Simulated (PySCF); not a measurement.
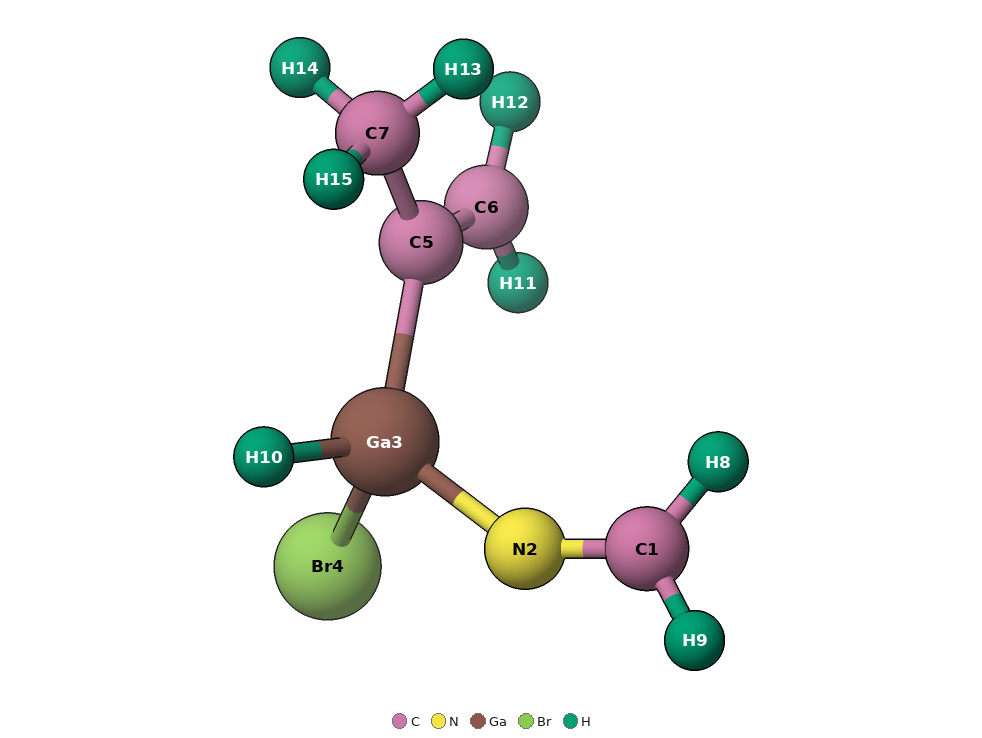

State: charge −1, singlet. Computed geometry: GFN2-xTB optimisation. No frequency run is at hand to confirm it as a minimum. Method: B3LYP/pcJ-1 (pcSseg-1 on Br) (pcSseg-1 on Ga) indirect spin-spin coupling, non-relativistic, gas phase (PySCF 2.14.0). Isotopes: 13C, 1H, 15N.

Give the spin–spin coupling constants of these pairs, with the number of bonds between them: C1/N2, N2/H10, N2/H9, N2/H8.

```
   pair  bonds apart  J (Hz)
 C1, N2            1   −11.2
N2, H10            2   −12.0
 N2, H9            2    −8.7
 N2, H8            2     2.5
```

The geometry is semi-empirical. Around Br, Ga such bond lengths and angles can be off by a tenth of an ångström or more and by several degrees, and values that hang on the shape move with them.

Timing: the PySCF run behind this (15 atoms in its input) took 4.3 min on one thread (processor not recorded).
